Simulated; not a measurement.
# interstitial H in Ti: molecular dynamics, part 2 of 2

Aim: see whether the interstitial stays in its void or moves on. The start is relaxed first. Runs: 80 steps of 1.5 fs under a Nosé-Hoover thermostat at 600 K; 150 steps of 0.75 fs at constant energy, with velocities drawn for 840 K. The host cell (hcp) has 12 atoms; the extra atom is the last.

DFT PBE, plane waves, PAW, scalar-relativistic, no spin polarisation. The steps go on from the part before.

### 6 Snapshots as a file

Positions (Å) and forces (eV/Å):

```xyz
13
Lattice="5.900 0.000 0.000 -4.425 7.664 0.000 0.000 0.000 4.685" Properties=species:S:1:pos:R:3:forces:R:3 pbc="T T T" time_fs=15.0 T=441 dE=0.2511
Ti    0.013   -0.006    0.011    0.017    0.076   -0.053
Ti   -0.094    1.735    2.356    0.602   -0.219   -0.022
Ti   -1.412    2.477    0.081   -0.466    0.261   -0.317
Ti   -1.460    4.320    2.314    0.185   -0.210    0.179
Ti   -2.918    5.129   -0.008    0.111   -0.004   -0.154
Ti   -2.951    6.797    2.270    0.052    0.345    0.398
Ti    2.880    0.055    0.044    0.566   -0.596   -0.202
Ti    2.924    1.606    2.356   -0.075    0.494    0.147
Ti    1.441    2.550   -0.063    0.057   -0.104    0.309
Ti    1.484    4.377    2.330   -0.087   -0.640   -0.024
Ti    0.078    5.058   -0.004   -0.417    0.357    0.096
Ti    0.051    6.796    2.351   -0.569    0.166   -0.058
H     2.982    3.371    3.616    0.025    0.074   -0.300
13
Lattice="5.900 0.000 0.000 -4.425 7.664 0.000 0.000 0.000 4.685" Properties=species:S:1:pos:R:3:forces:R:3 pbc="T T T" time_fs=30.0 T=186 dE=0.6731
Ti    0.011   -0.014    0.015    0.072    0.101   -0.097
Ti   -0.161    1.759    2.377    0.920   -0.427    0.025
Ti   -1.411    2.432    0.148   -0.567    0.463   -0.588
Ti   -1.459    4.345    2.297    0.351   -0.314    0.128
Ti   -2.893    5.120   -0.014    0.153    0.007   -0.419
Ti   -2.952    6.777    2.224    0.066    0.581    0.657
Ti    2.829    0.101    0.072    0.855   -0.855   -0.379
Ti    2.898    1.555    2.367   -0.155    0.818    0.108
Ti    1.433    2.569   -0.120    0.112   -0.092    0.321
Ti    1.528    4.442    2.320   -0.157   -1.040   -0.170
Ti    0.127    5.016   -0.009   -0.678    0.508    0.085
Ti    0.088    6.787    2.366   -0.849    0.310   -0.061
H     2.955    3.437    3.315   -0.122   -0.060    0.389
13
Lattice="5.900 0.000 0.000 -4.425 7.664 0.000 0.000 0.000 4.685" Properties=species:S:1:pos:R:3:forces:R:3 pbc="T T T" time_fs=45.0 T=102 dE=0.8412
Ti    0.011   -0.017    0.015    0.080    0.052   -0.098
Ti   -0.190    1.766    2.400    0.946   -0.458    0.023
Ti   -1.438    2.407    0.192   -0.600    0.564   -0.669
Ti   -1.443    4.355    2.287    0.369   -0.344    0.268
Ti   -2.859    5.111   -0.037    0.094    0.111   -0.242
Ti   -2.950    6.782    2.206    0.007    0.484    0.720
Ti    2.814    0.111    0.085    0.896   -0.840   -0.414
Ti    2.863    1.539    2.384   -0.085    0.861    0.081
Ti    1.429    2.585   -0.163   -0.132   -0.239    0.762
Ti    1.567    4.464    2.303   -0.281   -1.120   -0.108
Ti    0.148    4.995   -0.011   -0.754    0.596    0.070
Ti    0.089    6.792    2.379   -0.864    0.281   -0.068
H     2.840    3.441    3.535    0.324    0.052   -0.326
13
Lattice="5.900 0.000 0.000 -4.425 7.664 0.000 0.000 0.000 4.685" Properties=species:S:1:pos:R:3:forces:R:3 pbc="T T T" time_fs=60.0 T=255 dE=0.6787
Ti    0.016   -0.018    0.010    0.073    0.046   -0.032
Ti   -0.178    1.751    2.427    0.718   -0.346   -0.218
Ti   -1.495    2.405    0.210   -0.236    0.554   -0.667
Ti   -1.408    4.351    2.288    0.387   -0.255    0.163
Ti   -2.816    5.107   -0.076   -0.090    0.148   -0.054
Ti   -2.948    6.811    2.220   -0.075    0.138    0.574
Ti    2.839    0.082    0.080    0.699   -0.637   -0.309
Ti    2.821    1.562    2.407    0.203    0.687   -0.153
Ti    1.422    2.594   -0.179    0.005   -0.232    0.761
Ti    1.597    4.436    2.276   -0.314   -0.779   -0.098
Ti    0.136    5.000   -0.010   -0.416    0.560   -0.059
Ti    0.048    6.811    2.390   -0.578    0.169   -0.093
H     3.125    3.414    3.420   -0.377   -0.052    0.186
13
Lattice="5.900 0.000 0.000 -4.425 7.664 0.000 0.000 0.000 4.685" Properties=species:S:1:pos:R:3:forces:R:3 pbc="T T T" time_fs=75.0 T=487 dE=0.4329
Ti    0.024   -0.016    0.003    0.045   -0.023    0.052
Ti   -0.130    1.718    2.447    0.184   -0.093   -0.438
Ti   -1.571    2.428    0.200    0.239    0.350   -0.440
Ti   -1.352    4.333    2.298    0.154   -0.203    0.147
Ti   -2.773    5.109   -0.122   -0.447    0.175    0.265
Ti   -2.949    6.850    2.262   -0.196   -0.239    0.292
Ti    2.902    0.018    0.059    0.259   -0.195   -0.157
Ti    2.782    1.619    2.425    0.499    0.215   -0.370
Ti    1.413    2.593   -0.161   -0.271   -0.298    0.962
Ti    1.616    4.368    2.242   -0.459   -0.205   -0.041
Ti    0.103    5.031   -0.011   -0.100    0.379   -0.128
Ti   -0.026    6.840    2.399   -0.045    0.016   -0.126
H     2.914    3.360    3.480    0.137    0.120   -0.018
13
Lattice="5.900 0.000 0.000 -4.425 7.664 0.000 0.000 0.000 4.685" Properties=species:S:1:pos:R:3:forces:R:3 pbc="T T T" time_fs=90.0 T=532 dE=0.4566
Ti    0.035   -0.016   -0.002    0.026   -0.113    0.152
Ti   -0.070    1.679    2.449   -0.254    0.246   -0.473
Ti   -1.643    2.470    0.167    0.610    0.180   -0.249
Ti   -1.283    4.304    2.314   -0.133   -0.084   -0.011
Ti   -2.746    5.120   -0.159   -0.640    0.239    0.478
Ti   -2.959    6.883    2.321   -0.243   -0.388   -0.073
Ti    2.981   -0.058    0.030   -0.243    0.419    0.082
Ti    2.762    1.691    2.429    0.606   -0.281   -0.369
Ti    1.390    2.578   -0.097   -0.387   -0.262    0.753
Ti    1.616    4.284    2.204   -0.396    0.309    0.071
Ti    0.063    5.083   -0.018    0.323    0.054   -0.054
Ti   -0.107    6.872    2.402    0.573   -0.116   -0.234
H     2.877    3.426    3.533    0.158   -0.206   -0.073
13
Lattice="5.900 0.000 0.000 -4.425 7.664 0.000 0.000 0.000 4.685" Properties=species:S:1:pos:R:3:forces:R:3 pbc="T T T" time_fs=105.0 T=417 dE=0.7125
Ti    0.049   -0.021   -0.001   -0.021   -0.108    0.276
Ti   -0.018    1.649    2.429   -0.559    0.393   -0.281
Ti   -1.691    2.522    0.122    0.816   -0.071   -0.002
Ti   -1.217    4.270    2.331   -0.494   -0.016   -0.155
Ti   -2.746    5.141   -0.177   -0.567   -0.007    0.469
Ti   -2.980    6.899    2.380   -0.199   -0.416   -0.445
Ti    3.053   -0.120    0.003   -0.627    0.940    0.334
Ti    2.769    1.753    2.416    0.559   -0.770   -0.250
Ti    1.348    2.548    0.005   -0.321   -0.252    0.123
Ti    1.599    4.209    2.167   -0.068    0.635    0.240
Ti    0.035    5.140   -0.027    0.734   -0.341    0.111
Ti   -0.166    6.902    2.394    0.977   -0.250   -0.373
H     3.138    3.398    3.439   -0.231    0.262   -0.046
13
Lattice="5.900 0.000 0.000 -4.425 7.664 0.000 0.000 0.000 4.685" Properties=species:S:1:pos:R:3:forces:R:3 pbc="T T T" time_fs=120.0 T=312 dE=0.9516
Ti    0.061   -0.031    0.014   -0.117   -0.041    0.326
Ti    0.011    1.633    2.397   -0.890    0.301    0.139
Ti   -1.707    2.576    0.071    0.524   -0.055   -0.053
Ti   -1.170    4.234    2.342   -0.803    0.167   -0.322
Ti   -2.772    5.165   -0.174   -0.316   -0.083    0.501
Ti   -3.012    6.897    2.423   -0.025   -0.289   -0.707
Ti    3.101   -0.142   -0.011   -0.868    1.225    0.328
Ti    2.803    1.785    2.390    0.516   -0.766    0.017
Ti    1.288    2.506    0.119   -0.202   -0.179   -0.634
Ti    1.577    4.160    2.139    0.211    0.995    0.402
Ti    0.038    5.184   -0.033    0.779   -0.567    0.185
Ti   -0.185    6.920    2.369    1.026   -0.427   -0.317
H     3.112    3.605    3.310    0.163   -0.281    0.134
```

Reading of run 1. Against a set 600 K the second half averages 429 K with a spread of 83 K (in equilibrium 13 atoms would scatter by about 141 K, over a far longer run); 47 meV/atom has gone into potential energy, and a thermostat that acts over some 50 fs has not made it up in 120 fs. The conserved energy strays from its start by at most 0.10 meV/atom, 0.2 % of the mean kinetic energy, so a step of 1.5 fs is short enough over this time. No atom gets farther than 0.31 Å from its start, with the drift of the whole removed, against a typical distance of 2.1 Å between sites at the start. The interstitial H13 strays up to 0.31 Å from where this run began and ends 0.31 Å from it (the host's drift taken out), so it has kept its site.

### 7 Run 2

150 steps of 0.75 fs at constant energy, with velocities drawn for 840 K, starting from the last frame of an earlier run, with new velocities.

input.yaml

```yaml
crystal:
  lattice:
    - [5.9, 0.0, 0.0]
    - [-4.425, 7.664325, 0.0]
    - [0.0, 0.0, 4.6846]
  atoms:
    - { symbol: Ti, position: [0.0073245, -0.00409167, 0.00298867] }
    - { symbol: Ti, position: [0.16175333, 0.21313136, 0.51163048] }
    - { symbol: Ti, position: [-0.03720521, 0.33616074, 0.01515727] }
    - { symbol: Ti, position: [0.21598037, 0.55235825, 0.49994299] }
    - { symbol: Ti, position: [0.0355979, 0.67396324, -0.03713768] }
    - { symbol: Ti, position: [0.16449999, 0.89990161, 0.51718791] }
    - { symbol: Ti, position: [0.51172655, -0.0185839, -0.00237784] }
    - { symbol: Ti, position: [0.64969496, 0.23285873, 0.51014602] }
    - { symbol: Ti, position: [0.46350886, 0.32694365, 0.02532673] }
    - { symbol: Ti, position: [0.67440421, 0.54273005, 0.45654751] }
    - { symbol: Ti, position: [0.51380019, 0.67643203, -0.00692872] }
    - { symbol: Ti, position: [0.64581856, 0.90291892, 0.50559724] }
    - { symbol: H, position: [0.88016878, 0.47034131, 0.70663535] }
basis:
  ecutwfc: 420.0
kpoints:
  mp_grid: { grid: [2, 2, 2] }
hamiltonian:
  xc: pbe
scf:
  occupations: { method: fermi_dirac, width: 0.1 }
  lower_state_search: "off"
md:
  timestep: 0.75
  n_steps: 150
  ensemble: nve
  temperature: 840.0
  initial_velocities: maxwell_boltzmann
  seed: 747944
```

The run is started by

```sh
> dft run input.yaml --threads 1 --pin off --max-ram 3072MiB --backend cpu --events-out ev --progress --plain --runs-dir out
```

The program printed, shortened:

```text
Warning: md: disabling space-group detection — thermal motion breaks the input geometry's symmetry, so no spatial operation reduces the k-mesh or symmetrises the density; time reversal is kept, so that k and −k are solved as one point where they differ and the mesh holds both, and exact [...]
Warning: RAYON_NUM_THREADS=1 ignored (pool sized by the plan → 1); use --threads N
[...]
Pseudopotentials: kind: paw
Pseudopotential: Ti, paw, valence charge 12, recommended cutoff 420 eV (normal), Ti.paw
Pseudopotential: H, paw, valence charge 1, recommended cutoff 420 eV (normal), H.paw
[...]
md step    20: t =    15.00 fs  T =   566.6 K  F+E_penalty+E_count = -30010.85960579 eV  E_kin = 0.878936 eV  conserved = -30009.98067024 eV  (6 SCF iters)
[...]
md step    30: t =    22.50 fs  T =   586.2 K  F+E_penalty+E_count = -30010.89025215 eV  E_kin = 0.909229 eV  conserved = -30009.98102303 eV  (7 SCF iters)
[...]
md step    38: t =    28.50 fs  T =   491.9 K  F+E_penalty+E_count = -30010.74350112 eV  E_kin = 0.763042 eV  conserved = -30009.98045904 eV  (3 SCF iters)
md step    39: t =    29.25 fs  T =   489.9 K  F+E_penalty+E_count = -30010.74038877 eV  E_kin = 0.759940 eV  conserved = -30009.98044842 eV  (3 SCF iters)
```

### 8 The output, continued: dynamics from the last frame of the run before

Output, continued, shortened:

```text
md step    40: t =    30.00 fs  T =   491.3 K  F+E_penalty+E_count = -30010.74244831 eV  E_kin = 0.761992 eV  conserved = -30009.98045675 eV  (7 SCF iters)
[...]
md step    60: t =    45.00 fs  T =   616.4 K  F+E_penalty+E_count = -30010.93680866 eV  E_kin = 0.956168 eV  conserved = -30009.98064072 eV  (6 SCF iters)
[...]
  atom   4  Ti     0.46446067    -0.74226704     0.48431982
  atom   5  Ti     0.11845229     0.47216082    -0.14684656
  atom   6  Ti    -1.38130968    -0.91661617     0.21521105
  atom   7  Ti     1.87681248    -0.28283186    -0.03164112
  atom   8  Ti     0.52531994     0.60838675    -0.49319078
[...]
--- MD trajectory: 150 steps, t = 0.0 → 112.5 fs ---
  final state: T = 586.0 K   F+E_penalty+E_count = -30010.88966425 eV   E_kin = 0.908933 eV
  conserved energy: peak-to-peak 1.582e-3 eV (1.217e-4 eV/atom) over 112.5 fs
```

It took 12 min on 1 thread of Arm Neoverse V2, shared host; peak memory 0.56 GiB.

### 9 Frames and traces

The trajectory, every 6 steps (energies from step 0); msd is the mean square displacement from the start, the centre of mass held:

```tsv
time (fs)	T (K)	potential energy change (meV/atom)	total energy change (meV/atom)	msd H (Å²)	msd Ti (Å²)
0.0	840	0.0	0.00	0.000	0.000
4.5	738	12.2	0.05	0.087	0.001
9.0	598	28.9	0.08	0.228	0.003
13.5	553	34.3	0.08	0.228	0.006
18.0	603	28.4	0.04	0.091	0.009
22.5	586	30.3	0.04	0.024	0.014
27.0	505	40.0	0.08	0.092	0.018
31.5	503	40.3	0.08	0.199	0.023
36.0	567	32.6	0.04	0.343	0.027
40.5	568	32.5	0.07	0.541	0.032
45.0	616	26.7	0.07	0.585	0.036
49.5	722	14.1	0.04	0.449	0.041
54.0	792	5.7	0.06	0.291	0.045
58.5	849	-1.0	0.04	0.154	0.050
63.0	830	1.3	0.05	0.092	0.055
67.5	806	4.1	0.08	0.053	0.060
72.0	867	-3.2	0.03	0.003	0.065
76.5	860	-2.4	0.05	0.059	0.071
81.0	775	7.7	0.01	0.248	0.076
85.5	615	27.0	0.12	0.392	0.080
90.0	670	20.3	0.00	0.224	0.084
94.5	631	24.9	0.04	0.064	0.086
99.0	490	41.8	0.06	0.081	0.087
103.5	423	49.8	0.10	0.131	0.086
108.0	524	37.8	0.03	0.141	0.084
112.5	586	30.4	0.06	0.209	0.080
```

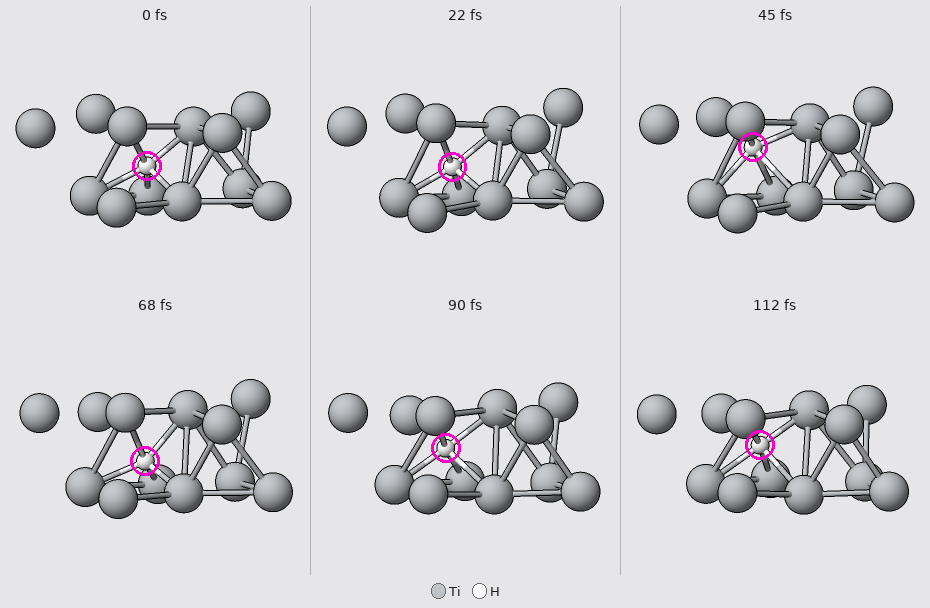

The system at six times, viewed slightly off an axis. Each atom of the cell is drawn once, at one copy chosen for all pictures, so bonds across the cell's faces may be missing. Atoms are followed across the cell's faces. Sticks are the contacts of the first frame, kept unless stretched by 40 %.

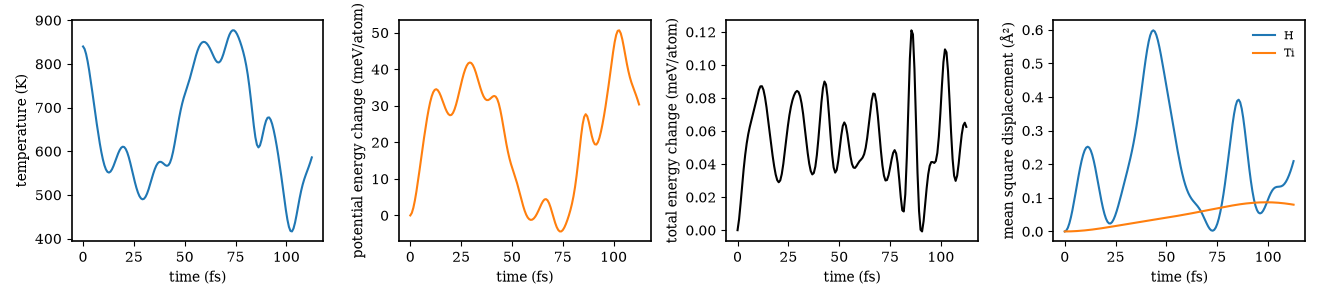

Traces against time; each panel has its own scale.

### 10 Frames from the trajectory

Positions (Å) and forces (eV/Å):

```xyz
13
Lattice="5.900 0.000 0.000 -4.425 7.664 0.000 0.000 0.000 4.685" Properties=species:S:1:pos:R:3:forces:R:3 pbc="T T T" time_fs=14.2 T=559 dE=0.4371
Ti    0.012    0.042    0.081    0.249   -0.654   -0.260
Ti    0.058    1.633    2.283   -1.130    0.229    0.965
Ti   -1.721    2.558    0.133    0.871   -0.533    0.298
Ti   -1.127    4.234    2.374   -0.716    0.400   -0.951
Ti   -2.717    5.121   -0.157   -0.715   -0.075    0.543
Ti   -3.077    6.797    2.413    0.478    0.276   -0.344
Ti    3.138   -0.128    0.027   -1.411    0.975    0.021
Ti    2.780    1.784    2.341    0.683   -0.544    0.519
Ti    1.278    2.498    0.137    0.054    0.114   -1.170
Ti    1.543    4.239    2.117    0.507    0.435    0.430
Ti    0.012    5.152   -0.064    1.325   -0.119    0.497
Ti   -0.152    6.959    2.357    0.654   -0.559   -0.099
H     3.531    3.533    3.480   -0.850    0.056   -0.449
13
Lattice="5.900 0.000 0.000 -4.425 7.664 0.000 0.000 0.000 4.685" Properties=species:S:1:pos:R:3:forces:R:3 pbc="T T T" time_fs=28.5 T=492 dE=0.5410
Ti   -0.028    0.090    0.136    0.459   -1.165   -1.023
Ti    0.060    1.641    2.208   -0.970    0.250    1.783
Ti   -1.704    2.526    0.197    0.496    0.104   -0.692
Ti   -1.117    4.248    2.372   -1.283    0.137   -0.672
Ti   -2.689    5.075   -0.117   -0.858    0.010    0.374
Ti   -3.124    6.708    2.388    0.894    0.751   -0.083
Ti    3.118   -0.075    0.065   -1.459    0.425   -0.317
Ti    2.782    1.759    2.310    0.265   -0.621    0.432
Ti    1.270    2.494    0.109    0.483    0.443   -1.381
Ti    1.531    4.336    2.113    0.447   -0.005    0.142
Ti    0.036    5.114   -0.077    0.874    0.338    0.418
Ti   -0.094    6.975    2.343    0.174   -0.706    0.253
H     2.799    3.443    3.257    0.478    0.040    0.767
13
Lattice="5.900 0.000 0.000 -4.425 7.664 0.000 0.000 0.000 4.685" Properties=species:S:1:pos:R:3:forces:R:3 pbc="T T T" time_fs=42.0 T=568 dE=0.4227
Ti   -0.050    0.092    0.152    0.472   -1.181   -1.224
Ti    0.027    1.659    2.202   -0.400    0.277    1.797
Ti   -1.669    2.498    0.232    0.232    0.298   -1.002
Ti   -1.151    4.268    2.344   -0.696    0.324   -0.478
Ti   -2.694    5.032   -0.066   -0.627    0.116    0.333
Ti   -3.135    6.651    2.361    1.155    1.036    0.039
Ti    3.045   -0.008    0.091   -1.131   -0.160   -0.293
Ti    2.795    1.715    2.300   -0.031   -0.067    0.849
Ti    1.279    2.506    0.034   -0.019    0.135   -0.256
Ti    1.538    4.425    2.119    0.276   -0.911    0.512
Ti    0.092    5.090   -0.073    0.347    0.670    0.166
Ti   -0.031    6.964    2.337   -0.374   -0.647    0.325
H     2.615    3.324    3.819    0.794    0.111   -0.767
13
Lattice="5.900 0.000 0.000 -4.425 7.664 0.000 0.000 0.000 4.685" Properties=species:S:1:pos:R:3:forces:R:3 pbc="T T T" time_fs=56.2 T=830 dE=0.0165
Ti   -0.054    0.051    0.122    0.406   -0.497   -0.762
Ti   -0.023    1.688    2.264    0.229    0.017    0.912
Ti   -1.618    2.477    0.234    0.471   -0.093   -0.762
Ti   -1.217    4.300    2.298   -0.398    0.084    0.183
Ti   -2.724    4.992    0.001   -0.270    0.274   -0.245
Ti   -3.102    6.632    2.335    1.155    1.263    0.139
Ti    2.925    0.056    0.106   -0.423   -0.656   -0.276
Ti    2.808    1.666    2.321   -0.102    0.126    0.531
Ti    1.298    2.530   -0.063    0.431    0.172   -0.068
Ti    1.554    4.485    2.143   -0.145   -1.405    0.412
Ti    0.165    5.091   -0.063   -0.165    0.646   -0.142
Ti    0.020    6.927    2.343   -0.841   -0.384    0.178
H     3.183    3.209    3.542   -0.349    0.452   -0.101
13
Lattice="5.900 0.000 0.000 -4.425 7.664 0.000 0.000 0.000 4.685" Properties=species:S:1:pos:R:3:forces:R:3 pbc="T T T" time_fs=70.5 T=846 dE=-0.0088
Ti   -0.041   -0.012    0.062    0.166    0.134   -0.113
Ti   -0.066    1.717    2.362    0.272   -0.360   -0.129
Ti   -1.551    2.455    0.203    0.117    0.035   -0.645
Ti   -1.293    4.339    2.255    0.442   -0.098    0.167
Ti   -2.765    4.964    0.057    0.015    0.616   -0.999
Ti   -3.023    6.665    2.314    0.579    1.233    0.269
Ti    2.788    0.095    0.110    0.535   -0.713   -0.315
Ti    2.817    1.624    2.365    0.069    0.535    0.190
Ti    1.330    2.560   -0.162   -0.010    0.064    0.584
Ti    1.567    4.488    2.184   -0.174   -1.514    0.597
Ti    0.232    5.116   -0.059   -0.683    0.306   -0.208
Ti    0.038    6.876    2.357   -0.860    0.079   -0.031
H     3.168    3.565    3.209   -0.468   -0.317    0.634
13
Lattice="5.900 0.000 0.000 -4.425 7.664 0.000 0.000 0.000 4.685" Properties=species:S:1:pos:R:3:forces:R:3 pbc="T T T" time_fs=84.0 T=658 dE=0.2837
Ti   -0.024   -0.067   -0.001   -0.123    0.353    0.239
Ti   -0.098    1.732    2.452    0.074   -0.460   -0.822
Ti   -1.483    2.436    0.148   -0.313    0.055   -0.084
Ti   -1.353    4.370    2.222    0.777   -0.506    0.457
Ti   -2.803    4.963    0.077    0.100    0.765   -0.934
Ti   -2.927    6.739    2.304   -0.401    0.420    0.510
Ti    2.678    0.106    0.102    1.470   -0.646   -0.302
Ti    2.829    1.601    2.413    0.338    0.620   -0.238
Ti    1.362    2.592   -0.232   -0.999   -0.319    1.964
Ti    1.571    4.437    2.244   -0.343   -0.880    0.321
Ti    0.268    5.152   -0.061   -1.222   -0.208    0.011
Ti    0.024    6.830    2.368   -0.530    0.382   -0.203
H     2.641    3.410    3.649    1.172    0.425   -0.917
13
Lattice="5.900 0.000 0.000 -4.425 7.664 0.000 0.000 0.000 4.685" Properties=species:S:1:pos:R:3:forces:R:3 pbc="T T T" time_fs=98.2 T=517 dE=0.5022
Ti   -0.009   -0.111   -0.058   -0.253    0.409    0.343
Ti   -0.126    1.730    2.514    0.365   -0.428   -1.334
Ti   -1.423    2.417    0.087   -0.595    0.310    0.101
Ti   -1.390    4.382    2.208    1.004   -0.591    0.203
Ti   -2.840    4.994    0.064    0.151    0.581   -0.824
Ti   -2.842    6.834    2.314   -1.161   -0.446    0.570
Ti    2.620    0.091    0.082    1.988   -0.469   -0.275
Ti    2.856    1.601    2.453    0.595    0.649   -0.668
Ti    1.376    2.625   -0.243   -0.083    0.031    1.640
Ti    1.562    4.351    2.316   -0.106    0.006   -0.374
Ti    0.260    5.182   -0.064   -1.235   -0.541    0.154
Ti   -0.011    6.795    2.373   -0.097    0.573   -0.247
H     3.272    3.407    3.237   -0.573   -0.084    0.712
13
Lattice="5.900 0.000 0.000 -4.425 7.664 0.000 0.000 0.000 4.685" Properties=species:S:1:pos:R:3:forces:R:3 pbc="T T T" time_fs=112.5 T=586 dE=0.3948
Ti   -0.005   -0.140   -0.101   -0.294    0.353    0.407
Ti   -0.139    1.711    2.524    0.756   -0.271   -1.313
Ti   -1.388    2.411    0.032   -0.688    0.255    0.649
Ti   -1.388    4.370    2.203    0.465   -0.742    0.484
Ti   -2.871    5.048    0.019    0.118    0.472   -0.147
Ti   -2.802    6.912    2.346   -1.381   -0.917    0.215
Ti    2.640    0.058    0.051    1.877   -0.283   -0.032
Ti    2.906    1.627    2.468    0.525    0.608   -0.493
Ti    1.383    2.656   -0.186    0.193   -0.395    1.513
Ti    1.546    4.265    2.374   -0.210    0.813   -0.721
Ti    0.201    5.191   -0.060   -1.129   -0.564    0.207
Ti   -0.051    6.784    2.368    0.273    0.505   -0.258
H     3.202    3.345    3.676   -0.504    0.165   -0.512
```

On run 2: The temperature starts at 840 K and averages 690 K in the second half, where it ranges from 416 to 877 K. The total energy strays from its start by at most 0.12 meV/atom, 0.2 % of the mean kinetic energy, so a step of 0.75 fs is short enough over this time. No atom gets farther than 0.77 Å from its start, with the drift of the whole removed, against a typical distance of 2.6 Å between sites at the start. The interstitial H13 strays up to 0.78 Å from where this run began and ends 0.46 Å from it (the host's drift taken out), so it has kept its site.

### 11 Summary of results

This closing draws on all 2 parts.

| quantity | value |
| --- | --- |
| relaxation of the start | 2 moves, 0.048 eV lower |
| run 1: length | 80 steps of 1.5 fs |
| run 1: temperature, first and last step | 600 and 312 K |
| run 1: temperature, second half | mean 429 K, from 255 to 532 K |
| run 1: potential energy, second half | +47 meV/atom from this run's first step |
| run 1: largest change of the conserved energy | 0.10 meV/atom |
| run 1: mean square displacement, second half | H 0.033, Ti 0.030 Å² |
| run 2: length | 150 steps of 0.75 fs |
| run 2: temperature, first and last step | 840 and 586 K |
| run 2: temperature, second half | mean 690 K, from 416 to 877 K |
| run 2: potential energy, second half | +18 meV/atom from this run's first step |
| run 2: largest change of the total energy | 0.12 meV/atom |
| run 2: mean square displacement, second half | H 0.141, Ti 0.074 Å² |

What this shows: Mean temperatures of the second halves: 429 K, 690 K. In the last run: the interstitial H13 strays up to 0.78 Å from where this run began and ends 0.46 Å from it (the host's drift taken out), so it has kept its site. A run of 112 fs with 13 atoms shows the motion but fixes no equilibrium value. The nuclei move classically, without zero-point motion, which matters most for hydrogen. The cell holds an odd number of electrons and spin is off, so an unpaired electron is smeared over both spins.
